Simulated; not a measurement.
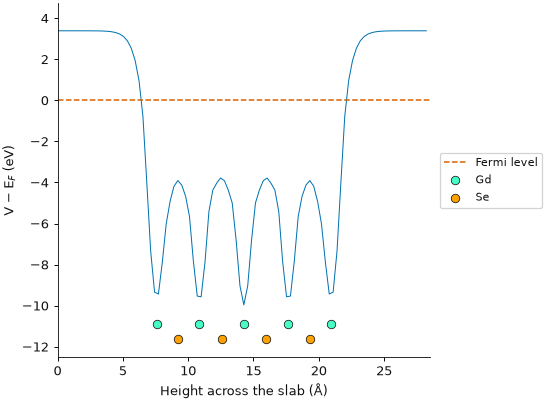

Plane-averaged electrostatic potential energy of an electron across the slab; circles at the bottom mark the heights of the atoms.

Structure: a (111) slab cut from GdSe (Fm-3m), of composition Gd₅Se₄ (not the bulk's), ended by Gd planes, 9 atoms in the cell.

Level of theory: DFT PBE, scalar-relativistic, plane waves, PAW, spin-polarised, 9×9×1 k mesh, 420 eV cutoff, Gaussian smearing of 0.1 eV.

**What is the work function?**

The work function is 3.39 eV, the same on both faces. The two vacuum levels agree, so the slab has no net dipole along its normal.

**How thick are slab and vacuum?**

The outermost atoms are 13.4 Å apart, which leaves 15.2 Å of vacuum in a cell 28.5 Å high.

The run may have settled in a state above the lowest, so this need not be the ground state. Spin-orbit coupling is left out, which matters for Gd.

Run time: the PBE single point behind this (9 atoms in its input) took 2.5 min of wall time on 4 threads of Intel Xeon, with a peak memory of 3.1 GiB. The host was shared, so the time is rough. The program was a development build.
